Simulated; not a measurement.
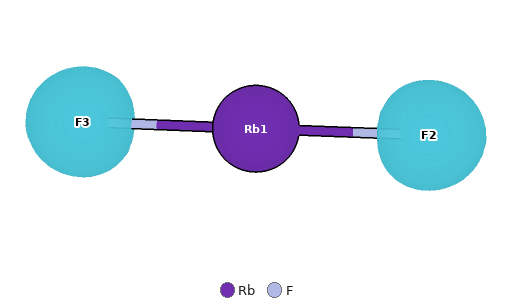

*F2Rb (charge −1). Isosurface of the ELF at 0.75 (cyan), seen from one side. Only the valence region is drawn (cores and ρ < 0.01 e/Å³ removed).*

Geometry: r2SCAN-D4/def2-TZVPD; core potentials replace the inner electrons of Rb.

Theory: RKS PBE0-D4/def2-TZVPD.

What do the ELF domains correspond to?

Answer. The surface consists of two regions wrapped around F (the valence shell of each).

Values along some short contacts:
Rb–F (2.56 Å): the ELF is about 0.10 at the midpoint: a closed-shell, largely ionic contact.

Cost: the PBE0-D4/def2-TZVPD single point behind this (3 atoms in its input) needed 5.5 s of wall time on 4 threads of Intel Xeon at 2.5 GHz. The host was shared, so the time is rough. The program was a development build.
